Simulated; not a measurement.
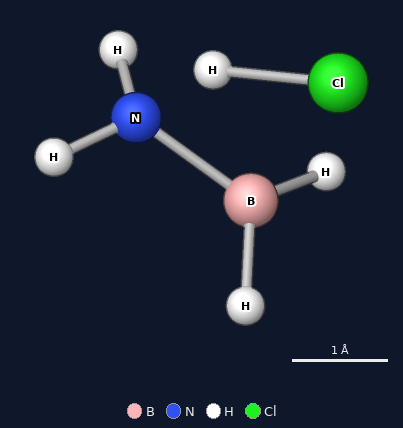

Fig. 1: The input geometry (ball-and-stick view, seen at a tilt).

**Molecular dynamics, with input and output: BNH₅Cl (part 1 of 3)**

The run: molecular dynamics of BNH₅Cl. Method and program: RKS PBE/def2-SVP.

It belongs to a series of runs on one base structure; here: dynamics from the highest image of the converged band.

### The input
```yaml
crystal:
  periodic: [false, false, false]
  atoms:
    - { symbol: B, position_ang: [-0.006779, 0.044551, 0.27092] }
    - { symbol: "N", position_ang: [-0.006258, 0.030023, 1.768568] }
    - { symbol: H, position_ang: [-0.809643, -0.37546, 2.258192] }
    - { symbol: H, position_ang: [0.872828, -0.159504, 2.259334] }
    - { symbol: H, position_ang: [1.070309, 0.014924, -0.280843] }
    - { symbol: H, position_ang: [-1.039988, -0.256687, -0.283168] }
    - { symbol: Cl, position_ang: [-0.317328, 2.453875, 0.471416] }
    - { symbol: H, position_ang: [-0.183642, 1.410581, 1.531681] }
basis:
  gaussian: { orbitals: def2-SVP }
hamiltonian:
  xc: pbe
md:
  timestep: 0.5
  n_steps: 200
  ensemble: nve
  temperature: 100.0
  initial_velocities: maxwell_boltzmann
  seed: 2839
```

Run on 2 threads of Arm Neoverse V1, 24 GiB of memory available, shared host.

Run as:
```bash
dft run input.yaml --threads 2 --pin off --max-ram 3072MiB --backend cpu --events-out ev --progress --plain --runs-dir out
```

### Output
```
Engine: dft, aarch64-unknown-linux-gnu
Functional definition: PBE
  parameter kappa = 0.804
  parameter beta = 0.06672455060314922
  exchange = pbe_x(kappa = kappa, mu = beta*pi^2/3)
  correlation = pbe_c(beta = beta)
811 factors; their error is unknown
mean field evaluation 1: about -14750.7924 eV, gradient 5.3e1 eV
mean field evaluation 2: about -14735.5030 eV, gradient 9.3e1 eV
mean field evaluation 4: about -14756.8717 eV, gradient 4.2e0 eV
mean field evaluation 8: about -14756.8844 eV, gradient 1.7e-1 eV
mean field -14756.88441935 eV, -542.3054998355 hartree, gradient 6.0e-5 eV, S^2 0.000000; 0 other end points of the search recorded, 0 dependent functions left out
the calculation of the forces begins
reference -14756.88444858 eV, -542.3055009098 hartree; 17, 17 occupied and 54, 54 virtual orbitals, 811 factors
md step     0: t =     0.00 fs  T =   100.0 K  F+E_penalty+E_count = -14756.88441935 eV  E_kin = 0.077556 eV  conserved = -14756.80686335 eV  (25 SCF iters)
these checks for a lower state are left out or cut short: starts, cluster_reference, orbital_swaps, neighbouring_geometries, increment
811 factors; their error is unknown
mean field evaluation 16: about -14756.9182 eV, gradient 5.1e-1 eV
mean field -14756.88318729 eV, -542.3054545582 hartree, gradient 9.2e-6 eV, S^2 0.000000; 0 other end points of the search recorded, 0 dependent functions left out
the calculation of the forces begins
reference -14756.88321655 eV, -542.3054556335 hartree; 17, 17 occupied and 54, 54 virtual orbitals, 811 factors
md step     1: t =     0.50 fs  T =    98.4 K  F+E_penalty+E_count = -14756.88318729 eV  E_kin = 0.076339 eV  conserved = -14756.80684837 eV  (30 SCF iters)
[... from here on the SCF iterations and repeated set-up lines of each step are left out, up to the last step ...]
md step     2: t =     1.00 fs  T =    94.1 K  F+E_penalty+E_count = -14756.87976561 eV  E_kin = 0.072957 eV  conserved = -14756.80680876 eV  (30 SCF iters)
md step     3: t =     1.50 fs  T =    87.7 K  F+E_penalty+E_count = -14756.87477574 eV  E_kin = 0.068019 eV  conserved = -14756.80675696 eV  (30 SCF iters)
md step     4: t =     2.00 fs  T =    80.4 K  F+E_penalty+E_count = -14756.86903257 eV  E_kin = 0.062325 eV  conserved = -14756.80670760 eV  (30 SCF iters)
md step     5: t =     2.50 fs  T =    73.0 K  F+E_penalty+E_count = -14756.86331430 eV  E_kin = 0.056641 eV  conserved = -14756.80667297 eV  (30 SCF iters)
md step     6: t =     3.00 fs  T =    66.4 K  F+E_penalty+E_count = -14756.85816782 eV  E_kin = 0.051508 eV  conserved = -14756.80665980 eV  (30 SCF iters)
md step     7: t =     3.50 fs  T =    60.8 K  F+E_penalty+E_count = -14756.85380230 eV  E_kin = 0.047135 eV  conserved = -14756.80666764 eV  (30 SCF iters)
md step     8: t =     4.00 fs  T =    56.0 K  F+E_penalty+E_count = -14756.85009560 eV  E_kin = 0.043406 eV  conserved = -14756.80668955 eV  (30 SCF iters)
md step     9: t =     4.50 fs  T =    51.6 K  F+E_penalty+E_count = -14756.84670587 eV  E_kin = 0.039992 eV  conserved = -14756.80671398 eV  (30 SCF iters)
md step    10: t =     5.00 fs  T =    47.1 K  F+E_penalty+E_count = -14756.84325187 eV  E_kin = 0.036523 eV  conserved = -14756.80672926 eV  (29 SCF iters)
md step    11: t =     5.50 fs  T =    42.3 K  F+E_penalty+E_count = -14756.83949712 eV  E_kin = 0.032770 eV  conserved = -14756.80672759 eV  (29 SCF iters)
md step    12: t =     6.00 fs  T =    37.1 K  F+E_penalty+E_count = -14756.83546966 eV  E_kin = 0.028761 eV  conserved = -14756.80670867 eV  (29 SCF iters)
md step    13: t =     6.50 fs  T =    32.0 K  F+E_penalty+E_count = -14756.83146563 eV  E_kin = 0.024786 eV  conserved = -14756.80667982 eV  (29 SCF iters)
md step    14: t =     7.00 fs  T =    27.4 K  F+E_penalty+E_count = -14756.82793572 eV  E_kin = 0.021283 eV  conserved = -14756.80665250 eV  (30 SCF iters)
md step    15: t =     7.50 fs  T =    24.1 K  F+E_penalty+E_count = -14756.82530900 eV  E_kin = 0.018673 eV  conserved = -14756.80663631 eV  (30 SCF iters)
md step    16: t =     8.00 fs  T =    22.2 K  F+E_penalty+E_count = -14756.82384264 eV  E_kin = 0.017208 eV  conserved = -14756.80663497 eV  (27 SCF iters)
md step    17: t =     8.50 fs  T =    21.8 K  F+E_penalty+E_count = -14756.82356440 eV  E_kin = 0.016919 eV  conserved = -14756.80664503 eV  (30 SCF iters)
md step    18: t =     9.00 fs  T =    22.8 K  F+E_penalty+E_count = -14756.82432064 eV  E_kin = 0.017661 eV  conserved = -14756.80665975 eV  (30 SCF iters)
md step    19: t =     9.50 fs  T =    24.8 K  F+E_penalty+E_count = -14756.82587991 eV  E_kin = 0.019207 eV  conserved = -14756.80667319 eV  (30 SCF iters)
md step    20: t =    10.00 fs  T =    27.5 K  F+E_penalty+E_count = -14756.82802613 eV  E_kin = 0.021343 eV  conserved = -14756.80668304 eV  (30 SCF iters)
md step    21: t =    10.50 fs  T =    30.8 K  F+E_penalty+E_count = -14756.83059704 eV  E_kin = 0.023906 eV  conserved = -14756.80669064 eV  (30 SCF iters)
md step    22: t =    11.00 fs  T =    34.5 K  F+E_penalty+E_count = -14756.83346610 eV  E_kin = 0.026767 eV  conserved = -14756.80669907 eV  (30 SCF iters)
md step    23: t =    11.50 fs  T =    38.4 K  F+E_penalty+E_count = -14756.83649544 eV  E_kin = 0.029784 eV  conserved = -14756.80671094 eV  (30 SCF iters)
md step    24: t =    12.00 fs  T =    42.2 K  F+E_penalty+E_count = -14756.83949424 eV  E_kin = 0.032767 eV  conserved = -14756.80672697 eV  (30 SCF iters)
md step    25: t =    12.50 fs  T =    45.7 K  F+E_penalty+E_count = -14756.84220684 eV  E_kin = 0.035461 eV  conserved = -14756.80674539 eV  (30 SCF iters)
md step    26: t =    13.00 fs  T =    48.5 K  F+E_penalty+E_count = -14756.84434014 eV  E_kin = 0.037578 eV  conserved = -14756.80676224 eV  (30 SCF iters)
md step    27: t =    13.50 fs  T =    50.1 K  F+E_penalty+E_count = -14756.84562706 eV  E_kin = 0.038855 eV  conserved = -14756.80677223 eV  (30 SCF iters)
md step    28: t =    14.00 fs  T =    50.5 K  F+E_penalty+E_count = -14756.84591136 eV  E_kin = 0.039141 eV  conserved = -14756.80677025 eV  (30 SCF iters)
md step    29: t =    14.50 fs  T =    49.6 K  F+E_penalty+E_count = -14756.84522755 eV  E_kin = 0.038474 eV  conserved = -14756.80675369 eV  (30 SCF iters)
md step    30: t =    15.00 fs  T =    47.9 K  F+E_penalty+E_count = -14756.84384035 eV  E_kin = 0.037116 eV  conserved = -14756.80672460 eV  (30 SCF iters)
md step    31: t =    15.50 fs  T =    45.8 K  F+E_penalty+E_count = -14756.84220908 eV  E_kin = 0.035518 eV  conserved = -14756.80669064 eV  (30 SCF iters)
md step    32: t =    16.00 fs  T =    44.1 K  F+E_penalty+E_count = -14756.84086540 eV  E_kin = 0.034202 eV  conserved = -14756.80666333 eV  (30 SCF iters)
md step    33: t =    16.50 fs  T =    43.3 K  F+E_penalty+E_count = -14756.84023421 eV  E_kin = 0.033581 eV  conserved = -14756.80665332 eV  (30 SCF iters)
md step    34: t =    17.00 fs  T =    43.6 K  F+E_penalty+E_count = -14756.84046995 eV  E_kin = 0.033805 eV  conserved = -14756.80666497 eV  (26 SCF iters)
md step    35: t =    17.50 fs  T =    44.7 K  F+E_penalty+E_count = -14756.84139106 eV  E_kin = 0.034698 eV  conserved = -14756.80669342 eV  (30 SCF iters)
md step    36: t =    18.00 fs  T =    46.2 K  F+E_penalty+E_count = -14756.84255672 eV  E_kin = 0.035830 eV  conserved = -14756.80672652 eV  (30 SCF iters)
md step    37: t =    18.50 fs  T =    47.3 K  F+E_penalty+E_count = -14756.84345809 eV  E_kin = 0.036709 eV  conserved = -14756.80674938 eV  (30 SCF iters)
md step    38: t =    19.00 fs  T =    47.7 K  F+E_penalty+E_count = -14756.84374274 eV  E_kin = 0.036991 eV  conserved = -14756.80675217 eV  (30 SCF iters)
md step    39: t =    19.50 fs  T =    47.2 K  F+E_penalty+E_count = -14756.84337108 eV  E_kin = 0.036638 eV  conserved = -14756.80673294 eV  (30 SCF iters)
md step    40: t =    20.00 fs  T =    46.4 K  F+E_penalty+E_count = -14756.84264872 eV  E_kin = 0.035951 eV  conserved = -14756.80669794 eV  (30 SCF iters)
md step    41: t =    20.50 fs  T =    45.7 K  F+E_penalty+E_count = -14756.84212943 eV  E_kin = 0.035471 eV  conserved = -14756.80665889 eV  (30 SCF iters)
md step    42: t =    21.00 fs  T =    46.2 K  F+E_penalty+E_count = -14756.84243119 eV  E_kin = 0.035802 eV  conserved = -14756.80662893 eV  (30 SCF iters)
md step    43: t =    21.50 fs  T =    48.2 K  F+E_penalty+E_count = -14756.84402939 eV  E_kin = 0.037411 eV  conserved = -14756.80661859 eV  (30 SCF iters)
md step    44: t =    22.00 fs  T =    52.2 K  F+E_penalty+E_count = -14756.84709169 eV  E_kin = 0.040459 eV  conserved = -14756.80663243 eV  (30 SCF iters)
md step    45: t =    22.50 fs  T =    57.7 K  F+E_penalty+E_count = -14756.85140518 eV  E_kin = 0.044737 eV  conserved = -14756.80666793 eV  (30 SCF iters)
md step    46: t =    23.00 fs  T =    64.1 K  F+E_penalty+E_count = -14756.85641889 eV  E_kin = 0.049703 eV  conserved = -14756.80671555 eV  (30 SCF iters)
md step    47: t =    23.50 fs  T =    70.4 K  F+E_penalty+E_count = -14756.86139464 eV  E_kin = 0.054633 eV  conserved = -14756.80676184 eV  (30 SCF iters)
md step    48: t =    24.00 fs  T =    75.9 K  F+E_penalty+E_count = -14756.86562013 eV  E_kin = 0.058827 eV  conserved = -14756.80679315 eV  (30 SCF iters)
md step    49: t =    24.50 fs  T =    79.7 K  F+E_penalty+E_count = -14756.86861643 eV  E_kin = 0.061815 eV  conserved = -14756.80680164 eV  (30 SCF iters)
md step    50: t =    25.00 fs  T =    81.8 K  F+E_penalty+E_count = -14756.87026075 eV  E_kin = 0.063473 eV  conserved = -14756.80678765 eV  (30 SCF iters)
md step    51: t =    25.50 fs  T =    82.5 K  F+E_penalty+E_count = -14756.87078054 eV  E_kin = 0.064021 eV  conserved = -14756.80675936 eV  (30 SCF iters)
md step    52: t =    26.00 fs  T =    82.4 K  F+E_penalty+E_count = -14756.87062658 eV  E_kin = 0.063898 eV  conserved = -14756.80672864 eV  (27 SCF iters)
md step    53: t =    26.50 fs  T =    82.0 K  F+E_penalty+E_count = -14756.87028979 eV  E_kin = 0.063585 eV  conserved = -14756.80670528 eV  (30 SCF iters)
md step    54: t =    27.00 fs  T =    81.8 K  F+E_penalty+E_count = -14756.87014913 eV  E_kin = 0.063456 eV  conserved = -14756.80669300 eV  (30 SCF iters)
md step    55: t =    27.50 fs  T =    82.2 K  F+E_penalty+E_count = -14756.87041061 eV  E_kin = 0.063721 eV  conserved = -14756.80668963 eV  (30 SCF iters)
md step    56: t =    28.00 fs  T =    83.1 K  F+E_penalty+E_count = -14756.87113842 eV  E_kin = 0.064448 eV  conserved = -14756.80669013 eV  (30 SCF iters)
md step    57: t =    28.50 fs  T =    84.6 K  F+E_penalty+E_count = -14756.87233057 eV  E_kin = 0.065640 eV  conserved = -14756.80669065 eV  (30 SCF iters)
md step    58: t =    29.00 fs  T =    86.8 K  F+E_penalty+E_count = -14756.87397915 eV  E_kin = 0.067289 eV  conserved = -14756.80669064 eV  (29 SCF iters)
md step    59: t =    29.50 fs  T =    89.5 K  F+E_penalty+E_count = -14756.87608189 eV  E_kin = 0.069389 eV  conserved = -14756.80669242 eV  (30 SCF iters)
md step    60: t =    30.00 fs  T =    92.7 K  F+E_penalty+E_count = -14756.87860853 eV  E_kin = 0.071909 eV  conserved = -14756.80669931 eV  (29 SCF iters)
md step    61: t =    30.50 fs  T =    96.4 K  F+E_penalty+E_count = -14756.88145045 eV  E_kin = 0.074737 eV  conserved = -14756.80671346 eV  (29 SCF iters)
md step    62: t =    31.00 fs  T =   100.1 K  F+E_penalty+E_count = -14756.88438723 eV  E_kin = 0.077653 eV  conserved = -14756.80673431 eV  (30 SCF iters)
md step    63: t =    31.50 fs  T =   103.6 K  F+E_penalty+E_count = -14756.88709447 eV  E_kin = 0.080336 eV  conserved = -14756.80675831 eV  (30 SCF iters)
md step    64: t =    32.00 fs  T =   106.3 K  F+E_penalty+E_count = -14756.88919983 eV  E_kin = 0.082420 eV  conserved = -14756.80677937 eV  (30 SCF iters)
md step    65: t =    32.50 fs  T =   107.8 K  F+E_penalty+E_count = -14756.89037932 eV  E_kin = 0.083589 eV  conserved = -14756.80679029 eV  (30 SCF iters)
md step    66: t =    33.00 fs  T =   107.9 K  F+E_penalty+E_count = -14756.89046906 eV  E_kin = 0.083684 eV  conserved = -14756.80678523 eV  (30 SCF iters)
md step    67: t =    33.50 fs  T =   106.8 K  F+E_penalty+E_count = -14756.88955562 eV  E_kin = 0.082793 eV  conserved = -14756.80676225 eV  (30 SCF iters)
md step    68: t =    34.00 fs  T =   104.8 K  F+E_penalty+E_count = -14756.88800481 eV  E_kin = 0.081280 eV  conserved = -14756.80672520 eV  (30 SCF iters)
md step    69: t =    34.50 fs  T =   102.8 K  F+E_penalty+E_count = -14756.88639987 eV  E_kin = 0.079716 eV  conserved = -14756.80668340 eV  (30 SCF iters)
md step    70: t =    35.00 fs  T =   101.5 K  F+E_penalty+E_count = -14756.88539373 eV  E_kin = 0.078744 eV  conserved = -14756.80664924 eV  (30 SCF iters)
md step    71: t =    35.50 fs  T =   101.7 K  F+E_penalty+E_count = -14756.88551954 eV  E_kin = 0.078887 eV  conserved = -14756.80663260 eV  (27 SCF iters)
md step    72: t =    36.00 fs  T =   103.7 K  F+E_penalty+E_count = -14756.88703855 eV  E_kin = 0.080402 eV  conserved = -14756.80663644 eV  (30 SCF iters)
md step    73: t =    36.50 fs  T =   107.3 K  F+E_penalty+E_count = -14756.88989479 eV  E_kin = 0.083239 eV  conserved = -14756.80665535 eV  (30 SCF iters)
md step    74: t =    37.00 fs  T =   112.3 K  F+E_penalty+E_count = -14756.89379841 eV  E_kin = 0.087120 eV  conserved = -14756.80667835 eV  (30 SCF iters)
md step    75: t =    37.50 fs  T =   118.2 K  F+E_penalty+E_count = -14756.89839428 eV  E_kin = 0.091700 eV  conserved = -14756.80669471 eV  (30 SCF iters)
md step    76: t =    38.00 fs  T =   124.7 K  F+E_penalty+E_count = -14756.90343008 eV  E_kin = 0.096732 eV  conserved = -14756.80669852 eV  (30 SCF iters)
md step    77: t =    38.50 fs  T =   131.7 K  F+E_penalty+E_count = -14756.90884700 eV  E_kin = 0.102155 eV  conserved = -14756.80669173 eV  (30 SCF iters)
md step    78: t =    39.00 fs  T =   139.3 K  F+E_penalty+E_count = -14756.91475610 eV  E_kin = 0.108074 eV  conserved = -14756.80668198 eV  (30 SCF iters)
md step    79: t =    39.50 fs  T =   147.8 K  F+E_penalty+E_count = -14756.92132296 eV  E_kin = 0.114644 eV  conserved = -14756.80667921 eV  (30 SCF iters)
md step    80: t =    40.00 fs  T =   157.2 K  F+E_penalty+E_count = -14756.92861596 eV  E_kin = 0.121925 eV  conserved = -14756.80669141 eV  (30 SCF iters)
md step    81: t =    40.50 fs  T =   167.3 K  F+E_penalty+E_count = -14756.93648500 eV  E_kin = 0.129765 eV  conserved = -14756.80672042 eV  (29 SCF iters)
md step    82: t =    41.00 fs  T =   177.6 K  F+E_penalty+E_count = -14756.94452815 eV  E_kin = 0.137767 eV  conserved = -14756.80676130 eV  (29 SCF iters)
md step    83: t =    41.50 fs  T =   187.4 K  F+E_penalty+E_count = -14756.95216853 eV  E_kin = 0.145366 eV  conserved = -14756.80680246 eV  (29 SCF iters)
md step    84: t =    42.00 fs  T =   196.0 K  F+E_penalty+E_count = -14756.95883197 eV  E_kin = 0.152003 eV  conserved = -14756.80682882 eV  (29 SCF iters)
md step    85: t =    42.50 fs  T =   202.9 K  F+E_penalty+E_count = -14756.96417266 eV  E_kin = 0.157345 eV  conserved = -14756.80682786 eV  (29 SCF iters)
md step    86: t =    43.00 fs  T =   208.2 K  F+E_penalty+E_count = -14756.96826066 eV  E_kin = 0.161465 eV  conserved = -14756.80679527 eV  (29 SCF iters)
md step    87: t =    43.50 fs  T =   212.6 K  F+E_penalty+E_count = -14756.97164129 eV  E_kin = 0.164902 eV  conserved = -14756.80673888 eV  (30 SCF iters)
md step    88: t =    44.00 fs  T =   217.3 K  F+E_penalty+E_count = -14756.97520975 eV  E_kin = 0.168532 eV  conserved = -14756.80667786 eV  (30 SCF iters)
md step    89: t =    44.50 fs  T =   223.4 K  F+E_penalty+E_count = -14756.97991881 eV  E_kin = 0.173284 eV  conserved = -14756.80663521 eV  (29 SCF iters)
md step    90: t =    45.00 fs  T =   231.8 K  F+E_penalty+E_count = -14756.98642672 eV  E_kin = 0.179798 eV  conserved = -14756.80662825 eV  (26 SCF iters)
```

The PBE/def2-SVP dynamics run behind this (8 atoms in its input) took 3 min on 2 threads of Arm Neoverse V1. The machine was shared, so the time is rough. The program was a development build.
